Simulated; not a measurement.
# Na3Hg3N2: from a guess to a relaxed structure, part 2 of 3

The task: take a trial cell of Na3Hg3N2 to zero force and stress.

DFT PBE, scalar-relativistic, plane waves, PAW.

## Step 3: Rough relaxation on the coarse mesh

Contents of input.yaml:

```yaml
crystal:
  lattice:
    - [4.59666375, 0.0, 0.0]
    - [0.0, 4.59666375, 0.0]
    - [0.0, 0.0, 4.59666375]
  atoms:
    - { symbol: Na, position: [0.0, 0.5, 0.5] }
    - { symbol: Na, position: [0.5, 0.0, 0.5] }
    - { symbol: Na, position: [0.5, 0.5, 0.0] }
    - { symbol: Hg, position: [0.5, 0.0, 0.0] }
    - { symbol: Hg, position: [0.0, 0.5, 0.0] }
    - { symbol: Hg, position: [0.0, 0.0, 0.5] }
    - { symbol: "N", position: [0.5, 0.5, 0.5] }
    - { symbol: "N", position: [0.0, 0.0, 0.0] }
basis:
  ecutwfc: 420
kpoints:
  mp_grid: { grid: [4, 4, 4] }
hamiltonian:
  xc: pbe
scf:
  occupations: { method: gaussian, width: 0.1 }
  lower_state_search: "off"
output:
  forces: true
  stress: true
  eigenvalues: true
relax:
  adjacent_minimum: "off"
  f_tol: 0.04
  max_steps: 70
  cell: { stress_tol: 0.4 }
```

On the command line:

```
$ dft run input.yaml --threads 1 --pin off --max-ram 2048MiB --backend cpu --events-out ev --progress --plain --runs-dir out
```

What it wrote:

```text
Warning: RAYON_NUM_THREADS=1 ignored (pool sized by the plan → 1); use --threads N
Engine: dft, aarch64-unknown-linux-gnu
Pseudopotentials: kind: paw
Pseudopotential: Na, paw, valence charge 9, recommended cutoff 420 eV (normal), Na.paw
Pseudopotential: Hg, paw, valence charge 20, recommended cutoff 420 eV (normal), Hg.paw
Pseudopotential: N, paw, valence charge 5, recommended cutoff 420 eV (normal), N.paw
Functional definition: PBE
  parameter kappa = 0.804
  parameter beta = 0.06672455060314922
  exchange = pbe_x(kappa = kappa, mu = beta*pi^2/3)
  correlation = pbe_c(beta = beta)
Crystal: 8 atoms, lattice volume = 97.124 Å³
Basis set: ecut = 420 eV, 1935 PW (Γ), exchange–correlation on 64×64×64 points (8 copies of the dense FFT grid, shifted against one another)
Bands: 59, of which v1, the nominal top of the filled ones, is band 49 counted from 1 (48 counted from 0)
Symmetry: 48 space group operations
Space group: Pm-3m (ITA 221), of the structure as read, at distance tolerance 4.6e-5 Å
k-points: 10 of 64
Non-local potential: Na, projectors of the file, l = 0: 3, l = 1: 2, l = 2: 1
Non-local potential: Hg, projectors of the file, l = 0: 3, l = 1: 2, l = 2: 2, l = 3: 1
Non-local potential: N, projectors of the file, l = 0: 2, l = 1: 2, l = 2: 1
PAW form: soft (Blöchl's): semilocal exchange-correlation on the pseudo side does not see the compensation charge
PAW one-centre angular grid: Na, 110 points (default); XC on 64 Gauss nodes
PAW one-centre angular grid: Hg, 590 points (default); XC on 64 Gauss nodes
PAW one-centre angular grid: N, 110 points (default); XC on 64 Gauss nodes
Initial density: superposition of atomic densities (neutral atoms: chi_scale 0, normalization atom), corrected by the library's trained network
Initial wavefunctions: pseudopotential atomic-orbital guess
Functional: x = pbe(κ = 0.804, μ = 0.2195149727645171), c = pbe(β = 0.06672455060314922)
SCF iter   1: F=—  HF=-46651.803785 eV  |F-HF|=—  |Δ(HF+E_count)|=         —  Δρ=4.60e-2  dr2=4.38e0  ethr=1.77e-3  ⟨swp⟩=6.6  Hψ=2044  notcnv=0  defer=4
preconditioner: auto → Resta (q_TF=auto, 2.728 Å⁻¹)  ε∞=4.3  [insulator: Δε(μ)=0.169 eV  Ē_g=17.105 eV  σ=0.100 eV  W_gap=0.77  n_scr=26 (ndim 8)  ℏωp=30.8 eV  f_vac=0.000  D(μ)=1.62/eV (n_scr^D=6)  ε∞_Penn≈4.3]
SCF iter   2: F=—  HF=-46651.263120 eV  |F-HF|=—  |Δ(HF+E_count)|=   5.41e-1  Δρ=1.99e-2  dr2=1.09e0  ethr=1.77e-3  ⟨swp⟩=2.0  Hψ=737  notcnv=0  defer=22
SCF iter   3: F=—  HF=-46651.094653 eV  |F-HF|=—  |Δ(HF+E_count)|=   1.68e-1  Δρ=5.67e-3  dr2=3.13e-2  ethr=1.12e-3  ⟨swp⟩=2.0  Hψ=690  notcnv=0  defer=33
SCF iter   4: F=—  HF=-46651.091956 eV  |F-HF|=—  |Δ(HF+E_count)|=   2.70e-3  Δρ=1.66e-3  dr2=8.57e-3  ethr=3.23e-5  ⟨swp⟩=2.0  Hψ=895  notcnv=0  defer=37
SCF iter   5: F=—  HF=-46651.090812 eV  |F-HF|=—  |Δ(HF+E_count)|=   1.14e-3  Δρ=4.51e-4  dr2=6.45e-4  ethr=8.83e-6  ⟨swp⟩=1.0  Hψ=553  notcnv=0  defer=37
SCF iter   6: F=—  HF=-46651.090721 eV  |F-HF|=—  |Δ(HF+E_count)|=   9.08e-5  Δρ=1.33e-4  dr2=2.17e-5  ethr=6.65e-7  ⟨swp⟩=1.9  Hψ=577  notcnv=0  defer=37
SCF iter   7: F=—  HF=-46651.092461 eV  |F-HF|=—  |Δ(HF+E_count)|=   1.74e-3  Δρ=4.68e-5  dr2=2.45e-6  ethr=2.24e-8  ⟨swp⟩=2.1  Hψ=920  notcnv=0  defer=37
SCF iter   8: F=—  HF=-46651.092461 eV  |F-HF|=—  |Δ(HF+E_count)|=   2.61e-7  Δρ=8.60e-6  dr2=1.54e-7  ethr=2.52e-9  ⟨swp⟩=2.0  Hψ=787  notcnv=0  defer=37
SCF iter   9: F=-46651.092461 eV  HF=-46651.092461 eV  |F-HF|=1.14e-9  |Δ(HF+E_count)|=   1.39e-8  Δρ=1.18e-6  dr2=1.83e-9  ethr=1.03e-10  ⟨swp⟩=9.9  Hψ=2036  notcnv=0
SCF 1 converged in 9 iterations: F = -46651.092461 eV  dr2 = 1.83e-9
relax step   1: F+E_penalty+E_count = -46651.09246131 eV  Δ(F+E_penalty+E_count) = +0.000e0 eV  max|allowed force component| = 3.178e-29 eV/Å  Δτ_max = 0.0000 Å  P = +68.309 GPa  Ω = 97.124 Å³  (9 SCF iters, dr2 threshold 1.00e-7 eV, accepted)
Crystal: 8 atoms, lattice volume = 112.033 Å³
Basis set: ecut = 420 eV, 2109 PW (Γ), exchange–correlation on 64×64×64 points (8 copies of the dense FFT grid, shifted against one another)
Initial density: handed on by an earlier stage of this run
Initial wavefunctions: those handed on with the density
SCF iter   1: F=—  HF=-46656.325041 eV  |F-HF|=—  |Δ(HF+E_count)|=         —  Δρ=5.62e-2  dr2=9.06e0  ethr=3.10e-3  ⟨swp⟩=5.2  Hψ=1810  notcnv=0  defer=6
preconditioner: auto → Kerker (q_TF=auto, 2.664 Å⁻¹)  [metal: Δε(μ)=0.040 eV  Ē_g=16.205 eV  σ=0.100 eV  W_gap=0.22  n_scr=32 (ndim 8)  ℏωp=28.7 eV  f_vac=0.000  D(μ)=6.34/eV (n_scr^D=80)]
SCF iter   2: F=—  HF=-46655.920099 eV  |F-HF|=—  |Δ(HF+E_count)|=   4.05e-1  Δρ=3.01e-2  dr2=2.70e0  ethr=3.10e-3  ⟨swp⟩=1.5  Hψ=690  notcnv=0  defer=8
SCF iter   3: F=—  HF=-46655.739625 eV  |F-HF|=—  |Δ(HF+E_count)|=   1.80e-1  Δρ=2.77e-3  dr2=9.77e-3  ethr=2.78e-3  ⟨swp⟩=2.0  Hψ=607  notcnv=0  defer=10
SCF iter   4: F=—  HF=-46655.740870 eV  |F-HF|=—  |Δ(HF+E_count)|=   1.24e-3  Δρ=1.31e-3  dr2=2.77e-3  ethr=1.01e-5  ⟨swp⟩=2.0  Hψ=914  notcnv=0  defer=37
SCF iter   5: F=—  HF=-46655.740481 eV  |F-HF|=—  |Δ(HF+E_count)|=   3.90e-4  Δρ=5.86e-4  dr2=5.01e-4  ethr=2.86e-6  ⟨swp⟩=2.1  Hψ=808  notcnv=0  defer=37
SCF iter   6: F=—  HF=-46655.742127 eV  |F-HF|=—  |Δ(HF+E_count)|=   1.65e-3  Δρ=1.44e-4  dr2=4.96e-5  ethr=5.16e-7  ⟨swp⟩=2.0  Hψ=919  notcnv=0  defer=37
SCF iter   7: F=—  HF=-46655.742113 eV  |F-HF|=—  |Δ(HF+E_count)|=   1.37e-5  Δρ=3.13e-5  dr2=1.48e-6  ethr=5.11e-8  ⟨swp⟩=2.0  Hψ=800  notcnv=0  defer=37
SCF iter   8: F=-46655.742113 eV  HF=-46655.742113 eV  |F-HF|=5.41e-8  |Δ(HF+E_count)|=   1.20e-7  Δρ=1.28e-5  dr2=2.01e-7  ethr=8.25e-10  ⟨swp⟩=9.5  Hψ=2101  notcnv=0
SCF 2 converged in 8 iterations: F = -46655.742113 eV  dr2 = 2.01e-7
relax step   2: F+E_penalty+E_count = -46655.74211319 eV  Δ(F+E_penalty+E_count) = -4.650e0 eV  max|allowed force component| = 4.276e-29 eV/Å  Δτ_max = 0.0000 Å  P = +35.537 GPa  Ω = 112.033 Å³  energy of the carried Pulay correction = -1.913e-2 eV  (8 SCF iters, dr2 threshold 8.00e-7 eV, accepted)
Crystal: 8 atoms, lattice volume = 128.250 Å³
Basis set: ecut = 420 eV, 2517 PW (Γ), exchange–correlation on 64×64×64 points (8 copies of the dense FFT grid, shifted against one another)
SCF iter   1: F=—  HF=-46658.823966 eV  |F-HF|=—  |Δ(HF+E_count)|=         —  Δρ=5.59e-2  dr2=1.09e1  ethr=3.10e-3  ⟨swp⟩=4.8  Hψ=1771  notcnv=0  defer=2
preconditioner: auto → Kerker (q_TF=auto, 2.604 Å⁻¹)  [metal: Δε(μ)=0.078 eV  Ē_g=15.454 eV  σ=0.100 eV  W_gap=0.37  n_scr=32 (ndim 8)  ℏωp=26.8 eV  f_vac=0.000  D(μ)=4.99/eV (n_scr^D=32)]
SCF iter   2: F=—  HF=-46658.320419 eV  |F-HF|=—  |Δ(HF+E_count)|=   5.04e-1  Δρ=1.73e-2  dr2=1.19e0  ethr=3.10e-3  ⟨swp⟩=1.7  Hψ=693  notcnv=0  defer=6
SCF iter   3: F=—  HF=-46658.251960 eV  |F-HF|=—  |Δ(HF+E_count)|=   6.85e-2  Δρ=3.94e-3  dr2=1.87e-2  ethr=1.23e-3  ⟨swp⟩=1.9  Hψ=585  notcnv=0  defer=25
SCF iter   4: F=—  HF=-46658.250086 eV  |F-HF|=—  |Δ(HF+E_count)|=   1.87e-3  Δρ=1.01e-3  dr2=2.30e-3  ethr=1.92e-5  ⟨swp⟩=2.0  Hψ=927  notcnv=0  defer=37
SCF iter   5: F=—  HF=-46658.249835 eV  |F-HF|=—  |Δ(HF+E_count)|=   2.51e-4  Δρ=4.41e-4  dr2=4.08e-4  ethr=2.37e-6  ⟨swp⟩=2.0  Hψ=673  notcnv=0  defer=37
SCF iter   6: F=—  HF=-46658.251503 eV  |F-HF|=—  |Δ(HF+E_count)|=   1.67e-3  Δρ=1.94e-4  dr2=6.82e-5  ethr=4.21e-7  ⟨swp⟩=2.1  Hψ=893  notcnv=0  defer=37
SCF iter   7: F=—  HF=-46658.251494 eV  |F-HF|=—  |Δ(HF+E_count)|=   8.54e-6  Δρ=5.12e-5  dr2=3.93e-6  ethr=7.03e-8  ⟨swp⟩=2.0  Hψ=801  notcnv=0  defer=37
SCF iter   8: F=-46658.251494 eV  HF=-46658.251494 eV  |F-HF|=9.35e-8  |Δ(HF+E_count)|=   9.75e-8  Δρ=1.73e-5  dr2=3.81e-7  ethr=8.25e-10  ⟨swp⟩=9.2  Hψ=2340  notcnv=0
SCF 3 converged in 8 iterations: F = -46658.251494 eV  dr2 = 3.81e-7
relax step   3: F+E_penalty+E_count = -46658.25149421 eV  Δ(F+E_penalty+E_count) = -2.509e0 eV  max|allowed force component| = 3.951e-29 eV/Å  Δτ_max = 0.0000 Å  P = +16.247 GPa  Ω = 128.250 Å³  energy of the carried Pulay correction = -3.710e-2 eV  (8 SCF iters, dr2 threshold 8.00e-7 eV, accepted)
[... 14 lines left out ...]
relax step   4: F+E_penalty+E_count = -46659.27483571 eV  Δ(F+E_penalty+E_count) = -1.023e0 eV  max|allowed force component| = 2.897e-29 eV/Å  Δτ_max = 0.0000 Å  P = +3.354 GPa  Ω = 145.982 Å³  energy of the carried Pulay correction = -5.406e-2 eV  (10 SCF iters, dr2 threshold 8.00e-7 eV, accepted)
[... 12 lines left out ...]
relax step   5: F+E_penalty+E_count = -46659.32812726 eV  Δ(F+E_penalty+E_count) = -5.329e-2 eV  max|allowed force component| = 1.325e-29 eV/Å  Δτ_max = 0.0000 Å  P = +0.093 GPa  Ω = 151.422 Å³  energy of the carried Pulay correction = -5.879e-2 eV  (6 SCF iters, dr2 threshold 8.00e-7 eV, accepted)
[... 12 lines left out ...]
relax step   6: F+E_penalty+E_count = -46659.90750339 eV  Δ(F+E_penalty+E_count) = -5.794e-1 eV  max|allowed force component| = 1.754e-29 eV/Å  Δτ_max = 0.0000 Å  P = +5.273 GPa  Ω = 151.422 Å³  stress off target by 5.27e0 GPa  SCF on the basis re-selected at this cell (its energy is not comparable with the rows above)  (7 SCF iters)
[... 13 lines left out ...]
relax step   7: F+E_penalty+E_count = -46660.12193022 eV  Δ(F+E_penalty+E_count) = -2.144e-1 eV  max|allowed force component| = 1.887e-29 eV/Å  Δτ_max = 0.0000 Å  P = +2.597 GPa  Ω = 160.736 Å³  energy of the carried Pulay correction = -1.002e-2 eV  (8 SCF iters, dr2 threshold 8.00e-7 eV, accepted)
[... 12 lines left out ...]
relax step   8: F+E_penalty+E_count = -46660.20057733 eV  Δ(F+E_penalty+E_count) = -7.865e-2 eV  max|allowed force component| = 1.028e-29 eV/Å  Δτ_max = 0.0000 Å  P = +0.511 GPa  Ω = 170.929 Å³  energy of the carried Pulay correction = -2.670e-2 eV  (8 SCF iters, dr2 threshold 8.00e-7 eV, accepted)
[... 10 lines left out ...]
relax step   9: F+E_penalty+E_count = -46660.20003138 eV  Δ(F+E_penalty+E_count) = +5.459e-4 eV  max|allowed force component| = 1.206e-29 eV/Å  Δτ_max = 0.0000 Å  P = +0.034 GPa  Ω = 173.626 Å³  energy of the carried Pulay correction = -3.177e-2 eV  (6 SCF iters, dr2 threshold 6.53e-7 eV, accepted)
Basis set: ecut = 420 eV, 3407 PW (Γ), exchange–correlation on 80×80×80 points (8 copies of the dense FFT grid, shifted against one another)
iter 1 solved again at ethr=2.13e-6 eV; its pass at ethr=3.10e-3 eV (dr2=2.06e-3 eV) is discarded
SCF iter   1: F=—  HF=-46660.222690 eV  |F-HF|=—  |Δ(HF+E_count)|=         —  Δρ=8.00e-4  dr2=2.38e-4  ethr=2.13e-6  ⟨swp⟩=3.0  Hψ=3319  notcnv=0
preconditioner: auto → Kerker (q_TF=auto, 2.476 Å⁻¹)  [metal: Δε(μ)=0.089 eV  Ē_g=9.284 eV  σ=0.100 eV  W_gap=0.43  n_scr=32 (ndim 8)  ℏωp=19.7 eV  f_vac=0.004  D(μ)=10.03/eV (n_scr^D=92)]
SCF iter   2: F=—  HF=-46660.228830 eV  |F-HF|=—  |Δ(HF+E_count)|=   6.14e-3  Δρ=3.91e-4  dr2=3.09e-5  ethr=2.46e-7  ⟨swp⟩=2.0  Hψ=836  notcnv=0
SCF iter   3: F=—  HF=-46660.230595 eV  |F-HF|=—  |Δ(HF+E_count)|=   1.76e-3  Δρ=5.85e-5  dr2=2.68e-6  ethr=3.19e-8  ⟨swp⟩=2.0  Hψ=960  notcnv=0
SCF iter   4: F=—  HF=-46660.230625 eV  |F-HF|=—  |Δ(HF+E_count)|=   2.95e-5  Δρ=1.36e-5  dr2=4.12e-7  ethr=2.76e-9  ⟨swp⟩=2.0  Hψ=838  notcnv=0
SCF iter   5: F=—  HF=-46660.230625 eV  |F-HF|=—  |Δ(HF+E_count)|=   2.94e-7  Δρ=5.93e-6  dr2=1.17e-7  ethr=4.25e-10  ⟨swp⟩=1.0  Hψ=590  notcnv=0
SCF iter   6: F=—  HF=-46660.230625 eV  |F-HF|=—  |Δ(HF+E_count)|=   1.09e-8  Δρ=2.08e-6  dr2=8.95e-9  ethr=1.21e-10  ⟨swp⟩=1.0  Hψ=590  notcnv=0
SCF iter   7: F=-46660.230625 eV  HF=-46660.230625 eV  |F-HF|=5.97e-10  |Δ(HF+E_count)|=  8.00e-10  Δρ=4.84e-7  dr2=1.18e-9  ethr=5.28e-12  ⟨swp⟩=5.6  Hψ=1734  notcnv=0
SCF 10 converged in 7 iterations: F = -46660.230625 eV  dr2 = 1.18e-9
relax step  10: F+E_penalty+E_count = -46660.23062503 eV  Δ(F+E_penalty+E_count) = -3.059e-2 eV  max|allowed force component| = 2.285e-29 eV/Å  Δτ_max = 0.0000 Å  P = +0.072 GPa  Ω = 173.626 Å³  stress off target by 7.23e-2 GPa  SCF on the basis re-selected at this cell (its energy is not comparable with the rows above)  (7 SCF iters)
basis re-selected at this cell: Δ(F+E_penalty+E_count) = -3.059e-2 eV, ΔP = +0.038 GPa vs the last step (what re-selecting the basis moved, of the pressure what is left beyond the Pulay correction that the steps carried, after the strain that the cell walked since its last selection, with what the two solves' SCF thresholds leave and, on support functions, any second-order correction that the steps lacked; it is no measure of the basis error at this ecutwfc). The dense FFT grid was sized anew with the basis: this SCF ran on 40×40×40 points, the steps before it on 36×36×36, so part of this shift can come from that change (see relax.cell in the input reference). This SCF's stress stands 7.23e-2 GPa from its target on what of the cell is left free (relax.cell.stress_tol is 4.00e-1 GPa) and its largest allowed force component is 2.29e-29 eV/Å (relax.f_tol is 4.00e-2 eV/Å): within both
SCF converged after 7 iterations
Free energy (F): -46660.230625 eV
Harris-Foulkes:  -46660.230625 eV  (|F-HF|=5.97e-10)
Internal energy: -46660.180469 eV  (E = F + TS)
E sigma→0 (E₀):  -46660.205547 eV
Entropy (-TS):   -0.050156 eV (-6.269 meV/atom)
Fermi energy:    7.086183 eV
--- Per-component energies (eV) ---
  E_band       = -2146.267767
  E_kinetic    = 2419.886047
  E_local      = -13607.824854  (includes V_loc(G=0)·N_el)
  E_nonlocal   = 657.058870
  E_hartree    = 5476.928054
  E_xc         = -893.481436
  E_vxc        = -1082.682504  (∫ρ·V_xc dr)
  E_paw        = -30877.398737  (= ΣΔE_a)
  E_vpaw       = -1486.564125  (= ΣTr[D̂ρ^β])
  E_aug_tail   = 0.002753  (compensation charges beyond the density's cutoff)
  E_ewald      = -9835.351166
  E_smearing   = -0.050156  (= −TS)
  E_closure    = 0.000000  (closes the sum)
  Σ components = -46660.230625   (vs F -46660.230625, Δ=0.00e0)
--- Forces (eV/Å), atoms counted from 1 ---
  atom   1  Na     0.00000000    -0.00000000    -0.00000000
  atom   2  Na    -0.00000000     0.00000000    -0.00000000
  atom   3  Na    -0.00000000    -0.00000000     0.00000000
  atom   4  Hg    -0.00000000    -0.00000000    -0.00000000
  atom   5  Hg     0.00000000     0.00000000     0.00000000
  atom   6  Hg    -0.00000000     0.00000000     0.00000000
  atom   7  N      0.00000000    -0.00000000     0.00000000
  atom   8  N     -0.00000000     0.00000000     0.00000000
  max |Σ_I F_I| component: 3.60e-29 eV/Å
--- Stress (GPa, compression-positive) ---
        0.072325      -0.000000       0.000000
       -0.000000       0.072325       0.000000
        0.000000       0.000000       0.072325
  P = ⅓ Tr σ = 0.0723 GPa (0.723 kbar)
--- Band table (eV; the first three rows and the last of 10) ---
  k-point 0: bands = ["-107.5617", "-107.5617", "-107.5617", "-56.0729", "-56.0729", "-56.0729", "-56.0728", "-56.0728", "-56.0728", "-55.8895", "-55.8895", "-55.8895", "-44.6917", "-44.6908", "-44.6908", "-16.6799", "-16.6799", "-16.6799", "-16.6773", "-16.6773", "-16.6773", "-16.5102", "-16.5102", "-16.5102", "-5.3578", "-3.9461", "0.1376", "0.1376", "0.3267", "0.3267", "0.3267", "0.4580", "0.4903", "0.4903", "0.4903", "0.6418", "0.7265", "0.7265", "0.8814", "0.8814", "0.8814", "2.6637", "4.6429", "4.6429", "5.1138", "5.1138", "5.1138", "6.7651", "6.7651", "6.7651", "10.1294", "10.1294", "10.1294", "11.2092", "11.2092", "11.2092", "14.2324", "14.6132", "14.6132"]
  k-point 1: bands = ["-107.5617", "-107.5617", "-107.5617", "-56.0729", "-56.0728", "-56.0728", "-56.0728", "-56.0728", "-56.0728", "-55.8895", "-55.8895", "-55.8895", "-44.6916", "-44.6909", "-44.6908", "-16.6825", "-16.6800", "-16.6795", "-16.6795", "-16.6776", "-16.6776", "-16.5107", "-16.5103", "-16.5103", "-5.3166", "-3.9340", "0.1554", "0.1888", "0.3500", "0.3622", "0.3622", "0.4336", "0.4669", "0.5084", "0.5084", "0.6208", "0.6959", "0.7336", "0.7941", "0.7941", "0.8814", "2.5409", "3.5008", "4.7029", "5.2679", "5.2679", "6.7769", "6.7769", "6.8449", "6.9811", "9.7495", "10.0764", "10.0764", "10.5369", "10.7456", "10.7456", "13.9311", "14.7809", "14.7809"]
  k-point 2: bands = ["-107.5617", "-107.5617", "-107.5617", "-56.0729", "-56.0728", "-56.0728", "-56.0728", "-56.0728", "-56.0728", "-55.8895", "-55.8895", "-55.8895", "-44.6913", "-44.6911", "-44.6907", "-16.6852", "-16.6828", "-16.6787", "-16.6787", "-16.6784", "-16.6784", "-16.5111", "-16.5105", "-16.5105", "-5.2741", "-3.9219", "0.1690", "0.2555", "0.3935", "0.3965", "0.3966", "0.3966", "0.4203", "0.5301", "0.5935", "0.5935", "0.6420", "0.6420", "0.7278", "0.7411", "0.8815", "2.4432", "3.0414", "4.7692", "5.4385", "5.4385", "6.7767", "6.7767", "7.2675", "7.8548", "9.7811", "9.9995", "9.9995", "10.0216", "10.3923", "10.3923", "12.4866", "14.7459", "14.7459"]
  k-point 9: bands = ["-107.5617", "-107.5617", "-107.5617", "-56.0733", "-56.0733", "-56.0733", "-56.0724", "-56.0724", "-56.0724", "-55.8904", "-55.8891", "-55.8891", "-44.6908", "-44.6908", "-44.6908", "-16.6912", "-16.6912", "-16.6912", "-16.6769", "-16.6769", "-16.6769", "-16.5259", "-16.5042", "-16.5042", "-5.1092", "-3.8879", "0.2878", "0.2878", "0.2878", "0.3071", "0.3273", "0.3273", "0.3273", "0.4970", "0.4970", "0.6324", "0.6324", "0.6324", "0.7640", "0.7640", "0.7640", "3.1798", "3.1798", "3.1798", "5.8612", "5.8612", "5.8612", "8.0302", "8.0302", "8.0302", "8.9221", "8.9221", "8.9221", "9.4249", "12.5485", "13.5107", "13.5107", "13.5107", "14.1642"]
--- Relaxed structure (8 steps of the walk, 8 accepted, 2 SCFs on fresh bases) ---
  F+E_penalty+E_count = -46660.23062503 eV   max|allowed force component| = 2.285e-29 eV/Å   (the final SCF, on the basis selected at the relaxed cell)
  cell:  # Å, volume = 173.6258 Å³
    - [5.57876558471387, 1.540242411253438e-33, 3.0814879110195774e-33]
    - [5.64889295927954e-33, 5.57876558471387, -3.851859888774472e-33]
    - [-4.1086505480261036e-33, -4.1086505480261036e-33, 5.57876558471387]
  atoms:
    - { symbol: Na, position: [4.368681936783825e-38, 0.5, 0.5] }
    - { symbol: Na, position: [0.5, -1.6515748195863903e-39, 0.5] }
    - { symbol: Na, position: [0.5, 0.5, 3.835915752250922e-39] }
    - { symbol: Hg, position: [0.5, -2.9302136371805745e-39, -9.802896070332074e-39] }
    - { symbol: Hg, position: [3.8572264989865574e-38, 0.5, -9.802896041680036e-39] }
    - { symbol: Hg, position: [7.266929467576506e-38, -5.237090645133182e-38, 0.5] }
    - { symbol: N, position: [0.5, 0.5, 0.5] }
    - { symbol: N, position: [-8.247218946344341e-38, -9.749619420050642e-39, -1.6622301924438445e-38] }
```

It took 47 s on 1 thread of Arm Neoverse V1, shared host; peak memory 0.43 GiB.

The steps of the relaxation:

| step | energy from step 1 (eV/cell) | largest force component (eV/Å) | pressure (GPa) | volume (Å³) |
| --- | --- | --- | --- | --- |
| 1 | 0.0000 | 0.0000 | 68.31 | 97.12 |
| 2 | -4.6497 | 0.0000 | 35.54 | 112.03 |
| 3 | -7.1590 | 0.0000 | 16.25 | 128.25 |
| 4 | -8.1824 | 0.0000 | 3.35 | 145.98 |
| 5 | -8.2357 | 0.0000 | 0.09 | 151.42 |
| 6 | -8.8150 | 0.0000 | 5.27 | 151.42 |
| 7 | -9.0295 | 0.0000 | 2.60 | 160.74 |
| 8 | -9.1081 | 0.0000 | 0.51 | 170.93 |
| 9 | -9.1076 | 0.0000 | 0.03 | 173.63 |
| 10 | -9.1382 | 0.0000 | 0.07 | 173.63 |

Step 1 is the start. Steps 6, 10 each repeat the geometry before them on a plane-wave basis chosen anew, so the energy can jump there without any move.

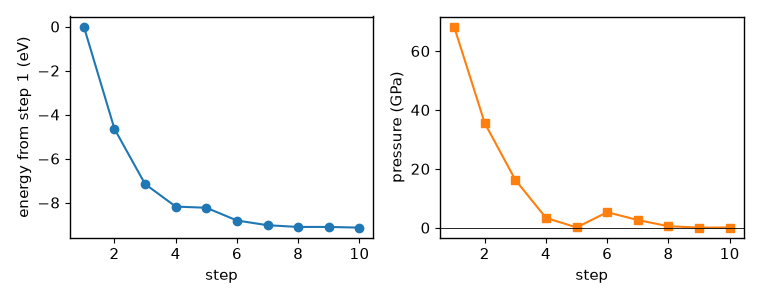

Energy and pressure along the relaxation.

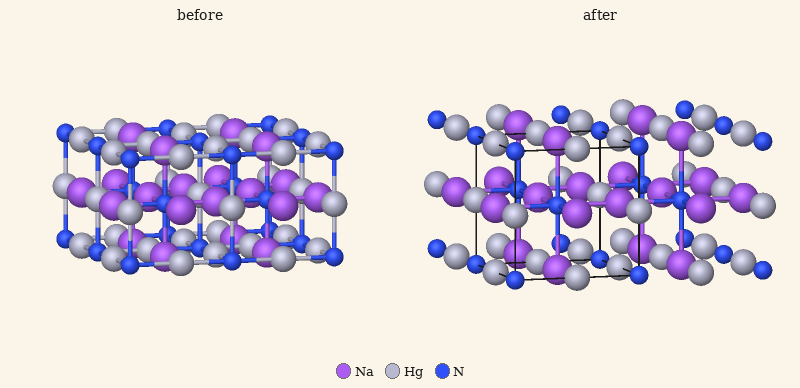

The structure before (left) and after (right) the relaxation, drawn at the same scale.

|  | before | after | change |
| --- | --- | --- | --- |
| a (Å) | 4.597 | 5.579 | +21.4 % |
| b (Å) | 4.597 | 5.579 | +21.4 % |
| c (Å) | 4.597 | 5.579 | +21.4 % |
| volume (Å³/atom) | 12.14 | 21.70 | +78.8 % |
| shortest distance (Å) | 2.298 | 2.789 | +21.4 % |
| space group (0.01 Å) | Pm-3m | Pm-3m | same |

Forces and stress were held to the start's 48 operations: a distortion of lower symmetry was not tested.

(Part 2 of 3 ends here.)
